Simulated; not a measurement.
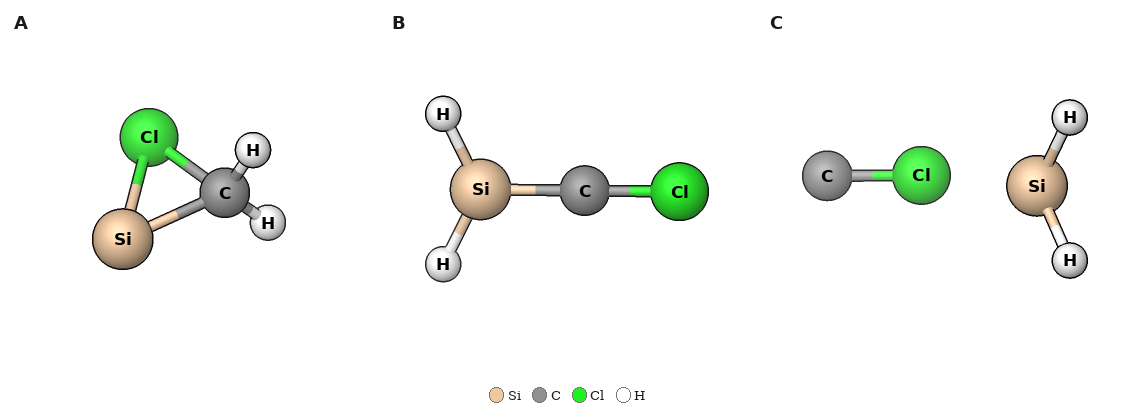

3 stationary structures of one formula. The species has charge +1 and is a spin singlet. Geometries: PBE0-D4/def2-TZVP. Electronic energies: RHF-CCSD(T) (frozen core)/def2-TZVPP, without zero-point energy. No frequency run is at hand to confirm each as a minimum.

Question: Rank them by energy, lowest first.

Answer: A is lowest (Cs); B lies 2.689 eV above it, C lies 5.882 eV above it (Cs).

Cost: 3 timed runs behind this (CCSD(T)/def2-TZVPP; inputs of 5 atoms) took 11 to 13 s of wall time each, on 2 threads of Arm Neoverse V1. The hosts were shared, so the times are rough. The program was a development build.
